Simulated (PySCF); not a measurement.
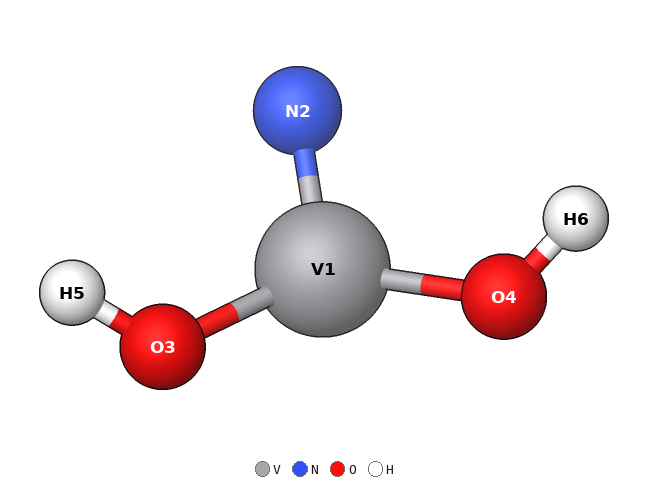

Atoms carry their numbers in the input. Charge 0, singlet. The geometry was computed by an optimisation with PBE0/def2-SVP.

Give the bond lengths.

| bond | length (Å) |
| --- | --- |
| V1–N2 | 1.509 |
| V1–O3 | 1.776 |
| V1–O4 | 1.776 |
| O3–H5 | 0.963 |
| O4–H6 | 0.963 |

The search tried a few shapes and spins; others may lie lower.

Cost: the calculation behind this (6 atoms in its input) took 52 s on 4 threads (processor not recorded).
